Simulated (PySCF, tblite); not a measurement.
# SiNH₅: bond homolysis, EPR parameters, part 2 of 3

tblite 0.8.0 and PySCF 2.14.0. Atoms count from 0.

## 12. Single point (H radical): M06-2X/def2-TZVP

Geometry: atom.

Job settings and geometry (Å):

```
{"job": {"kind": "sp", "xc": "M06-2X", "basis": "def2-TZVP", "grid": 3}, "charge": 0, "multiplicity": 2}
H      0.000000     0.000000     0.000000
```

Output:

```text
coarse grid: 2472 points
cycle   1  E = -0.4933159011  dE = -9.784e-02  |g| = 6.321e-02  |ddm| = 3.884e-01
cycle   2  E = -0.4979412210  dE = -4.625e-03  |g| = 1.231e-02  |ddm| = 1.107e-01
cycle   3  E = -0.4981358863  dE = -1.947e-04  |g| = 2.569e-03  |ddm| = 3.175e-02
cycle   4  E = -0.4981476994  dE = -1.181e-05  |g| = 8.618e-05  |ddm| = 9.436e-03
cycle   5  E = -0.4981477027  dE = -3.280e-09  |g| = 4.679e-06  |ddm| = 6.463e-05
final grid: 9808 points
cycle   6  E = -0.4981477249  dE = -1.254e-11  |g| = 3.318e-07  |ddm| = 3.618e-06
converged SCF energy = -0.4981477249
```

Run time: 0.09 s. Hardware: 1 thread of Arm Neoverse V1, shared host.

## 13. Optimising the geometry with GFN2-xTB

This step treats SiH₃ radical, labelled `[SiH3]` (the label fixes atoms and charge, not where charge and spin sit).

Job settings and geometry (Å):

```
{"job": {"kind": "relax", "xc": "GFN2-xTB", "basis": "xTB"}, "charge": 0, "multiplicity": 2}
Si    -0.636000     0.083000    -0.023300
H     -1.246300    -0.217900     1.308400
H     -0.983200     1.501900    -0.320100
H     -1.306900    -0.812700    -1.021900
```

Output:

```text
step      E/eV     max force
  0     -86.69123    1.346
  1     -86.72916    1.043
  2     -86.77567    0.431
  3     -86.78135    0.357
  4     -86.80974    0.241
  5     -86.81150    0.124
  6     -86.81215    0.011
  7     -86.81216    0.009
```

Relaxation path:

```tsv
step	energy from step 0 (eV)	largest force (eV/Å)
0	0.0000	1.3459
1	-0.0379	1.0433
2	-0.0844	0.4315
3	-0.0901	0.3567
4	-0.1185	0.2406
5	-0.1203	0.1241
6	-0.1209	0.0114
7	-0.1209	0.0093
```

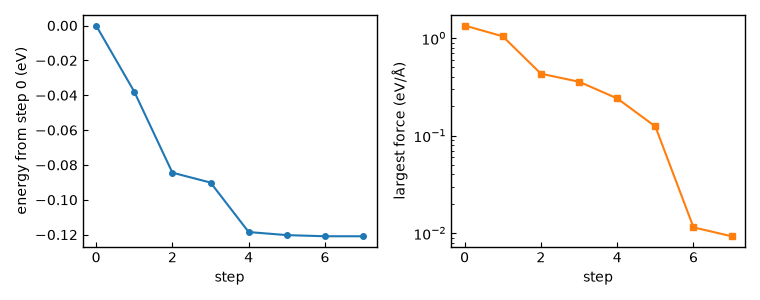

Energy and force, step by step.

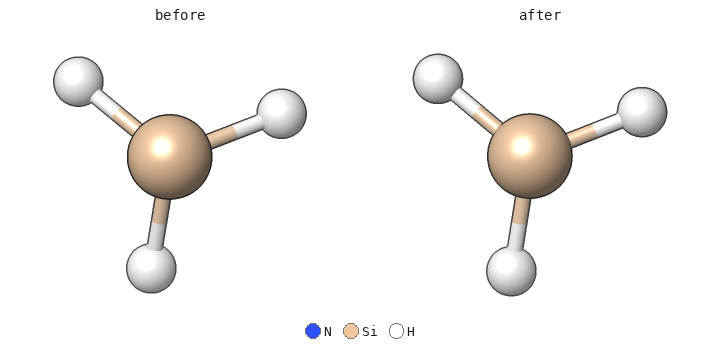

Before and after, at one scale.

Close pairs (by a distance rule), those that changed most:

```tsv
bond	before (Å)	after (Å)	change (Å)
Si0–H3	1.500	1.449	-0.051
Si0–H1	1.495	1.449	-0.046
Si0–H2	1.491	1.449	-0.041
```

The next job starts from the end point, and lists it.

## 14. Vibrational analysis with GFN2-xTB

Job settings and geometry (Å):

```
{"job": {"kind": "ir", "xc": "GFN2-xTB", "basis": "xTB"}, "charge": 0, "multiplicity": 2}
Si    -0.807452     0.104812    -0.013379
H     -1.190588    -0.242706     1.340213
H     -0.924385     1.510896    -0.344969
H     -1.250072    -0.818661    -1.038812
```

Output:

```text
mode    cm-1     km/mol
  1     491.6     32.14
  2     763.7    211.72
  3     766.8    212.65
  4    2358.2      5.03
  5    2387.9    491.51
  6    2389.0    491.78
ZPE 54.773  H(298)-E 65.762  G(298)-E 0.445 kJ/mol  S 219.07 J/(mol K)
```

Which atoms move in the most intense modes:

```tsv
cm⁻¹	km/mol	atoms
492	32.1	H3 30 %, H2 30 %, H1 30 %
764	211.7	H3 56 %, H2 34 %
767	212.7	H1 58 %, H2 29 %
2358	5.0	H2 36 %, H3 34 %, H1 29 %
2388	491.5	H2 60 %, H3 21 %, H1 14 %
2389	491.8	H1 54 %, H3 41 %
```

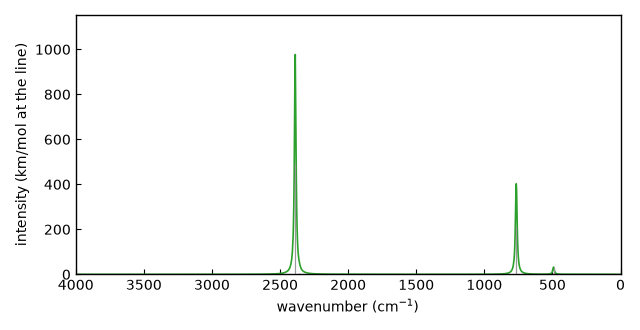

The infrared spectrum from these modes, unscaled. Lines are broadened to a width of 14 cm⁻¹ (Lorentzian).

## 15. Optimising the geometry at PBE0-D3(BJ)/def2-SVP

This step treats SiH3 radical, labelled `[SiH3]` (the label fixes atoms and charge, not where charge and spin sit).

Job settings and geometry (Å):

```
{"job": {"xc": "PBE0", "basis": "def2-SVP", "d3": "d3bj", "grid": 1, "kind": "geom"}, "charge": 0, "multiplicity": 2}
Si    -0.807452     0.104812    -0.013379
H     -1.190588    -0.242706     1.340213
H     -0.924385     1.510896    -0.344969
H     -1.250072    -0.818661    -1.038812
```

Output:

```text
step   0  E = -291.00492729  max force = 0.018868
step   1  E = -291.00795452  max force = 0.002432
step   2  E = -291.00801707  max force = 0.000373
step   3  E = -291.00802178  max force = 0.000066
optimisation converged
```

Run time: 1.4 s. Hardware: 1 thread of Arm Neoverse V1, shared host.

Step by step:

```tsv
step	energy from step 0 (eV)	largest force component (eV/Å)
0	0.0000	0.9702
1	-0.0824	0.1251
2	-0.0841	0.0192
3	-0.0842	0.0034
```

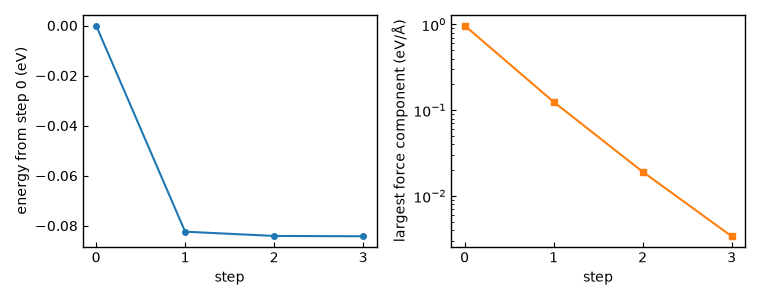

Energy and largest force along the relaxation.

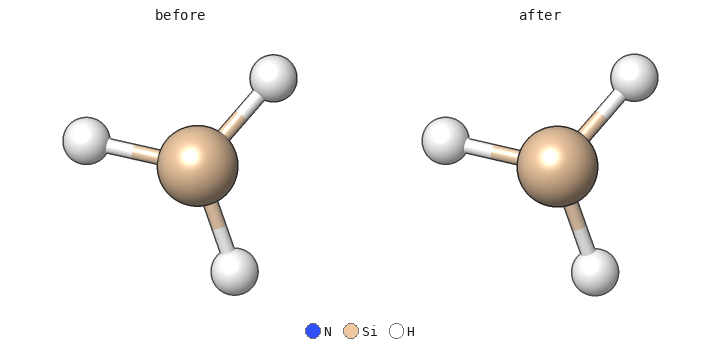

Before and after, at one scale.

Close pairs (by a distance rule), those that changed most:

```tsv
bond	before (Å)	after (Å)	change (Å)
Si0–H1	1.449	1.494	+0.045
Si0–H3	1.449	1.494	+0.045
Si0–H2	1.449	1.494	+0.045
```

The end geometry stands in the next job.

```tsv
at the end point	value
point group (found at 0.08 Å tolerance)	C3v
rotational constants (GHz, main isotopes)	139.6, 139.5, 82.354
dipole moment (D)	0.03
⟨S²⟩	0.752
```

## 16. Harmonic vibrations (SiH₃ radical): PBE0-D3(BJ)/def2-SVP

Job settings and geometry (Å):

```
{"job": {"xc": "PBE0", "basis": "def2-SVP", "d3": "d3bj", "grid": 2, "kind": "hessian"}, "charge": 0, "multiplicity": 2}
Si    -0.709427     0.092019    -0.011348
H     -1.222313    -0.243347     1.351325
H     -0.961251     1.525453    -0.349581
H     -1.282655    -0.819288    -1.047387
```

Output:

```text
coarse grid: 3488 points
cycle   1  E = -290.9685870405  dE = -2.252e-01  |g| = 6.471e-02  |ddm| = 1.179e+00
cycle   2  E = -290.9719647599  dE = -3.378e-03  |g| = 2.227e-02  |ddm| = 1.270e-01
cycle   3  E = -290.9724024876  dE = -4.377e-04  |g| = 6.878e-03  |ddm| = 4.529e-02
cycle   4  E = -290.9724513993  dE = -4.891e-05  |g| = 9.933e-04  |ddm| = 1.424e-02
cycle   5  E = -290.9724533060  dE = -1.907e-06  |g| = 3.235e-04  |ddm| = 2.898e-03
final grid: 28048 points
cycle   6  E = -291.0080137088  dE = -1.446e-06  |g| = 1.541e-04  |ddm| = 4.052e-03
cycle   7  E = -291.0080137454  dE = -3.656e-08  |g| = 5.214e-05  |ddm| = 7.511e-04
cycle   8  E = -291.0080137488  dE = -3.394e-09  |g| = 1.803e-05  |ddm| = 1.307e-04
cycle   9  E = -291.0080137493  dE = -5.386e-10  |g| = 3.658e-06  |ddm| = 7.669e-05
cycle  10  E = -291.0080137493  dE = -2.865e-11  |g| = 1.101e-06  |ddm| = 1.305e-05
converged SCF energy = -291.0080137493

mode    cm-1
  1     741.2
  2     923.1
  3     923.3
  4    2207.2
  5    2245.1
  6    2245.3
ZPE 55.538  H(298)-E 65.970  G(298)-E 1.200 kJ/mol  S 217.24 J/(mol K)
```

Run time: 5.6 s. Hardware: 1 thread of Arm Neoverse V1, shared host.

Zero-point energy 55.54 kJ/mol (xTB gave 54.77).

## 17. Single point (NH2 radical): M06-2X/def2-TZVP

Geometry: PBE0-D3(BJ)/def2-SVP.

Job settings and geometry (Å):

```
{"job": {"kind": "sp", "xc": "M06-2X", "basis": "def2-TZVP", "grid": 3}, "charge": 0, "multiplicity": 2}
N      1.033882    -0.083260    -0.215334
H      1.691853     0.543492     0.278077
H      1.519738    -0.992550    -0.135773
```

Output:

```text
coarse grid: 10064 points
cycle   1  E = -55.8596644561  dE = -1.925e-01  |g| = 1.289e-01  |ddm| = 7.324e-01
cycle   2  E = -55.8677811262  dE = -8.117e-03  |g| = 4.283e-02  |ddm| = 1.251e-01
cycle   3  E = -55.8685858617  dE = -8.047e-04  |g| = 1.754e-02  |ddm| = 3.232e-02
cycle   4  E = -55.8687326820  dE = -1.468e-04  |g| = 6.532e-03  |ddm| = 1.409e-02
cycle   5  E = -55.8687674199  dE = -3.474e-05  |g| = 1.466e-03  |ddm| = 6.790e-03
cycle   6  E = -55.8687704654  dE = -3.046e-06  |g| = 2.965e-04  |ddm| = 2.551e-03
final grid: 33520 points
cycle   7  E = -55.8689143886  dE = -1.550e-06  |g| = 3.249e-04  |ddm| = 1.492e-03
cycle   8  E = -55.8689144910  dE = -1.025e-07  |g| = 1.315e-04  |ddm| = 3.416e-04
cycle   9  E = -55.8689145176  dE = -2.658e-08  |g| = 8.467e-05  |ddm| = 1.910e-04
cycle  10  E = -55.8689145297  dE = -1.208e-08  |g| = 4.409e-05  |ddm| = 1.161e-04
cycle  11  E = -55.8689145366  dE = -6.929e-09  |g| = 2.579e-05  |ddm| = 1.017e-04
converged SCF energy = -55.8689145366
```

Run time: 1.2 s. Hardware: 1 thread of Arm Neoverse V1, shared host.

## 18. Single point (SiH₃ radical): M06-2X/def2-TZVP

Geometry: PBE0-D3(BJ)/def2-SVP.

Job settings and geometry (Å):

```
{"job": {"kind": "sp", "xc": "M06-2X", "basis": "def2-TZVP", "grid": 3}, "charge": 0, "multiplicity": 2}
Si    -0.709427     0.092019    -0.011348
H     -1.222313    -0.243347     1.351325
H     -0.961251     1.525453    -0.349581
H     -1.282655    -0.819288    -1.047387
```

Output:

```text
coarse grid: 13832 points
cycle   1  E = -291.1980784985  dE = -2.410e-01  |g| = 9.301e-02  |ddm| = 9.275e-01
cycle   2  E = -291.2048480033  dE = -6.770e-03  |g| = 3.904e-02  |ddm| = 1.398e-01
cycle   3  E = -291.2056916446  dE = -8.436e-04  |g| = 1.124e-02  |ddm| = 5.252e-02
cycle   4  E = -291.2058411789  dE = -1.495e-04  |g| = 2.234e-03  |ddm| = 2.174e-02
cycle   5  E = -291.2058514061  dE = -1.023e-05  |g| = 7.138e-04  |ddm| = 5.796e-03
cycle   6  E = -291.2058524172  dE = -1.011e-06  |g| = 1.754e-04  |ddm| = 1.807e-03
final grid: 48608 points
cycle   7  E = -291.2055607730  dE = -2.969e-06  |g| = 8.691e-04  |ddm| = 2.549e-03
cycle   8  E = -291.2055609773  dE = -2.043e-07  |g| = 3.722e-04  |ddm| = 7.898e-04
cycle   9  E = -291.2055610133  dE = -3.597e-08  |g| = 4.747e-05  |ddm| = 2.591e-04
cycle  10  E = -291.2055610185  dE = -5.155e-09  |g| = 1.176e-05  |ddm| = 1.316e-04
converged SCF energy = -291.2055610185
```

Run time: 2.1 s. Hardware: 1 thread of Arm Neoverse V1, shared host.

## 19. Geometry optimisation with GFN2-xTB

This step treats SiNH₄ radical, labelled `[NH][SiH3]` (the label fixes atoms and charge, not where charge and spin sit).

Job settings and geometry (Å):

```
{"job": {"kind": "relax", "xc": "GFN2-xTB", "basis": "xTB"}, "charge": 0, "multiplicity": 2}
N      1.080000    -0.092600    -0.185700
Si    -0.663000     0.097800    -0.041100
H      1.484400    -1.024400    -0.155700
H     -1.238100    -0.212000     1.310800
H     -1.003900     1.505700    -0.312000
H     -1.315500    -0.829000    -1.010100
```

Output:

```text
step      E/eV     max force
  0    -179.79413    2.044
  1    -179.86753    0.977
  2    -179.89300    0.808
  3    -179.90040    0.343
  4    -179.90625    0.216
  5    -179.90812    0.150
  6    -179.90975    0.157
  7    -179.91257    0.201
  8    -179.91525    0.199
  9    -179.91693    0.131
 10    -179.91771    0.090
 11    -179.91848    0.096
 12    -179.91964    0.146
 13    -179.92113    0.164
 14    -179.92246    0.126
 15    -179.92323    0.069
 16    -179.92356    0.075
 17    -179.92397    0.092
 18    -179.92476    0.114
 19    -179.92571    0.132
 20    -179.92640    0.097
 21    -179.92680    0.054
 22    -179.92709    0.053
 23    -179.92754    0.095
 24    -179.92856    0.173
 25    -179.93034    0.251
 26    -179.93245    0.238
 27    -179.93433    0.172
 28    -179.93236    0.388
 29    -179.93522    0.061
 30    -179.93540    0.061
 31    -179.93653    0.088
 32    -179.93749    0.101
 33    -179.93983    0.120
 34    -179.94107    0.129
 35    -179.93995    0.316
 36    -179.94163    0.056
 37    -179.94176    0.046
 38    -179.94219    0.065
 39    -179.94248    0.078
 40    -179.94293    0.069
 41    -179.94305    0.049
 42    -179.94312    0.029
 43    -179.94317    0.017
 44    -179.94324    0.022
 45    -179.94327    0.016
 46    -179.94327    0.007
```

The steps of the relaxation: (not every step is listed)

```tsv
step	energy from step 0 (eV)	largest force (eV/Å)
0	0.0000	2.0445
1	-0.0734	0.9774
2	-0.0989	0.8082
3	-0.1063	0.3426
4	-0.1121	0.2163
5	-0.1140	0.1500
6	-0.1156	0.1575
7	-0.1184	0.2009
8	-0.1211	0.1988
11	-0.1243	0.0964
14	-0.1283	0.1256
17	-0.1298	0.0918
20	-0.1323	0.0969
23	-0.1334	0.0955
26	-0.1383	0.2384
29	-0.1411	0.0606
32	-0.1434	0.1006
35	-0.1458	0.3164
38	-0.1481	0.0647
41	-0.1489	0.0488
42	-0.1490	0.0289
43	-0.1490	0.0172
44	-0.1491	0.0218
45	-0.1491	0.0156
46	-0.1491	0.0067
```

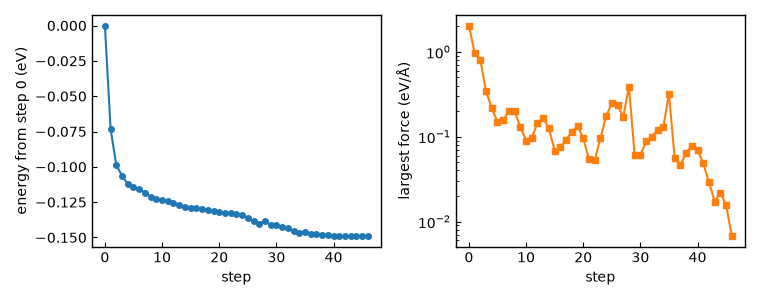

Energy and force, step by step.

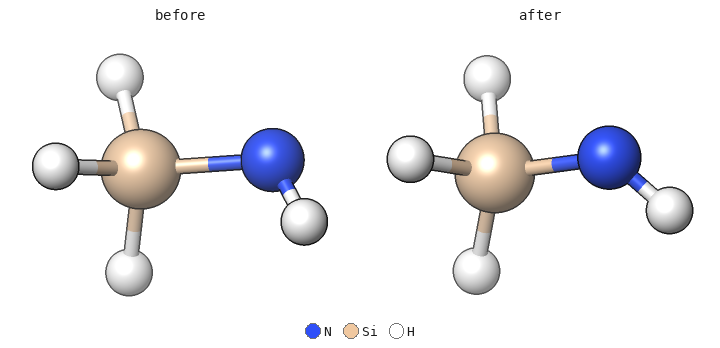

Before and after, at one scale.

Close pairs (by a distance rule), those that changed most:

```tsv
bond	before (Å)	after (Å)	change (Å)
N0–Si1	1.759	1.672	-0.088
Si1–H3	1.501	1.475	-0.026
Si1–H5	1.491	1.468	-0.023
N0–H2	1.016	1.007	-0.010
Si1–H4	1.474	1.475	+0.001
```

The next job starts from the end point, and lists it.

## 20. Infrared spectrum with GFN2-xTB

Job settings and geometry (Å):

```
{"job": {"kind": "ir", "xc": "GFN2-xTB", "basis": "xTB"}, "charge": 0, "multiplicity": 2}
N      0.974048    -0.182739     0.121039
Si    -0.676582     0.015511    -0.052600
H      1.545593    -0.845863    -0.375857
H     -1.231329    -0.153460     1.304131
H     -0.860124     1.440897    -0.384643
H     -1.407625    -0.828776    -1.005756
```

Output:

```text
mode    cm-1     km/mol
  1     206.5    119.31
  2     427.5     41.90
  3     463.8     60.01
  4     665.6     92.57
  5     719.1     70.33
  6     735.4    108.69
  7     773.2    149.13
  8    1010.4     33.92
  9    2078.1    113.38
 10    2129.9    142.26
 11    2204.0    216.72
 12    3469.7      3.04
ZPE 89.022  H(298)-E 102.984  G(298)-E 22.814 kJ/mol  S 268.89 J/(mol K)
```

Which atoms move in the most intense modes:

```tsv
cm⁻¹	km/mol	atoms
206	119.3	H2 76 %
666	92.6	H2 66 %, H4 11 %, H3 11 %
719	70.3	H4 35 %, H3 35 %, H2 21 %
735	108.7	H5 61 %, H4 17 %, H3 16 %
773	149.1	H5 40 %, H3 28 %, H4 27 %
2078	113.4	H3 52 %, H4 44 %
2130	142.3	H4 51 %, H3 43 %
2204	216.7	H5 93 %
```

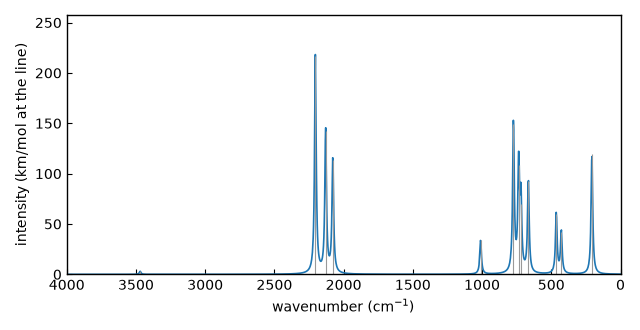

The infrared spectrum from these modes, unscaled. Lines are broadened to a width of 14 cm⁻¹ (Lorentzian).

## 21. Optimising the geometry at PBE0-D3(BJ)/def2-SVP

This step treats SiNH4 radical, labelled `[NH][SiH3]` (the label fixes atoms and charge, not where charge and spin sit).

The job, as its differences from that of step 20:

```diff
@@ -1,2 +1,2 @@
-{"job": {"kind": "ir", "xc": "GFN2-xTB", "basis": "xTB"}, "charge": 0, "multiplicity": 2}
+{"job": {"xc": "PBE0", "basis": "def2-SVP", "d3": "d3bj", "grid": 1, "kind": "geom"}, "charge": 0, "multiplicity": 2}
 N      0.974048    -0.182739     0.121039
```

Output:

```text
step   0  E = -346.24917498  max force = 0.036221
step   1  E = -346.25368727  max force = 0.011319
step   2  E = -346.25417628  max force = 0.003681
step   3  E = -346.25433640  max force = 0.000660
step   4  E = -346.25434098  max force = 0.000186
optimisation converged
```

Wall time 5.2 s (1 thread of Arm Neoverse V1, shared host).

Relaxation path:

```tsv
step	energy from step 0 (eV)	largest force component (eV/Å)
0	0.0000	1.8626
1	-0.1228	0.5820
2	-0.1361	0.1893
3	-0.1404	0.0339
4	-0.1406	0.0096
```

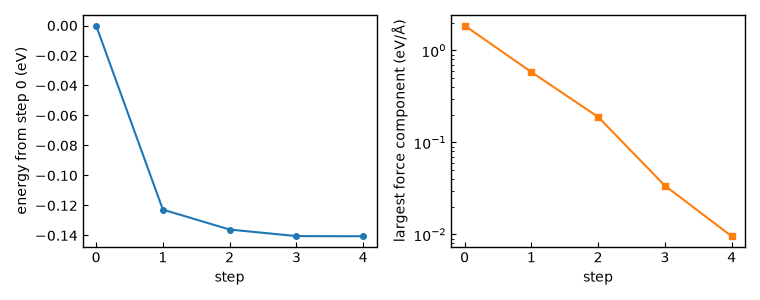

Energy and force, step by step.

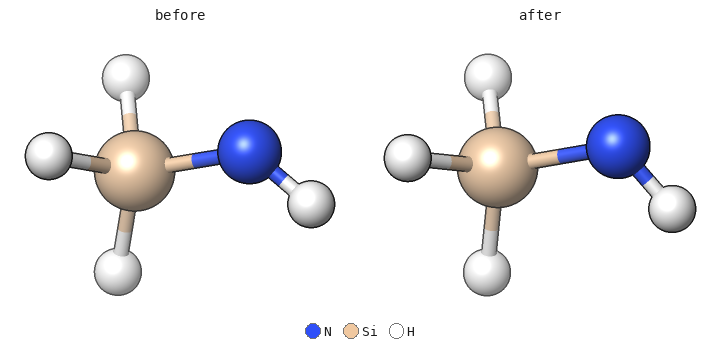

Before and after, at one scale.

Distances of close pairs at the start and the end, largest changes first:

```tsv
bond	before (Å)	after (Å)	change (Å)
N0–Si1	1.672	1.762	+0.091
Si1–H5	1.468	1.499	+0.031
N0–H2	1.007	1.027	+0.021
Si1–H4	1.475	1.495	+0.020
Si1–H3	1.475	1.495	+0.019
```

The next job starts from the end point, and lists it.

```tsv
at the end point	value
point group (found at 0.08 Å tolerance)	Cs
rotational constants (GHz, main isotopes)	75.007, 13.213, 12.944
dipole moment (D)	1.43
⟨S²⟩	0.754
```

## 22. Harmonic vibrations (SiNH₄ radical, [NH][SiH3]): PBE0-D3(BJ)/def2-SVP

Job settings and geometry (Å):

```
{"job": {"xc": "PBE0", "basis": "def2-SVP", "d3": "d3bj", "grid": 2, "kind": "hessian"}, "charge": 0, "multiplicity": 2}
N      1.065140    -0.158369     0.176824
Si    -0.674013     0.045877    -0.021407
H      1.483139    -0.884940    -0.417268
H     -1.294008    -0.176145     1.320396
H     -0.902227     1.467229    -0.424135
H     -1.344173    -0.851399    -1.017912
```

Output:

```text
coarse grid: 5168 points
cycle   1  E = -346.1929293035  dE = -1.872e-01  |g| = 1.759e-01  |ddm| = 1.535e+00
cycle   2  E = -346.1893443970  dE =  3.585e-03  |g| = 2.220e-01  |ddm| = 3.826e-01
cycle   3  E = -346.2149609035  dE = -2.562e-02  |g| = 2.186e-02  |ddm| = 2.433e-01
cycle   4  E = -346.2154543634  dE = -4.935e-04  |g| = 6.098e-03  |ddm| = 3.383e-02
cycle   5  E = -346.2155021735  dE = -4.781e-05  |g| = 1.537e-03  |ddm| = 1.340e-02
cycle   6  E = -346.2155050944  dE = -2.921e-06  |g| = 6.955e-04  |ddm| = 3.456e-03
final grid: 44408 points
cycle   7  E = -346.2543154861  dE = -3.924e-06  |g| = 2.188e-03  |ddm| = 5.864e-03
cycle   8  E = -346.2543137801  dE =  1.706e-06  |g| = 2.883e-03  |ddm| = 4.645e-03
cycle   9  E = -346.2543179208  dE = -4.141e-06  |g| = 9.753e-05  |ddm| = 2.718e-03
cycle  10  E = -346.2543179311  dE = -1.030e-08  |g| = 4.410e-05  |ddm| = 2.004e-04
cycle  11  E = -346.2543179338  dE = -2.725e-09  |g| = 1.277e-05  |ddm| = 1.094e-04
cycle  12  E = -346.2543179340  dE = -2.395e-10  |g| = 3.252e-06  |ddm| = 3.489e-05
cycle  13  E = -346.2543179340  dE = -2.450e-11  |g| = 1.411e-06  |ddm| = 9.697e-06
converged SCF energy = -346.2543179340

mode    cm-1
  1    -160.0
  2     578.9
  3     646.2
  4     772.5
  5     865.0
  6     900.8
  7     943.4
  8     964.8
  9    2204.6
 10    2226.3
 11    2229.4
 12    3509.6
ZPE 95.709  H(298)-E 108.842  G(298)-E 29.361 kJ/mol  S 266.58 J/(mol K)
```

Run time: 25 s. Hardware: 1 thread of Arm Neoverse V1, shared host; peak memory 0.74 GiB.

Zero-point energy 95.71 kJ/mol (xTB gave 89.02). The log holds an imaginary mode, so this geometry is no minimum and the value is not that of one.

(Continued in part 3 of 3.)
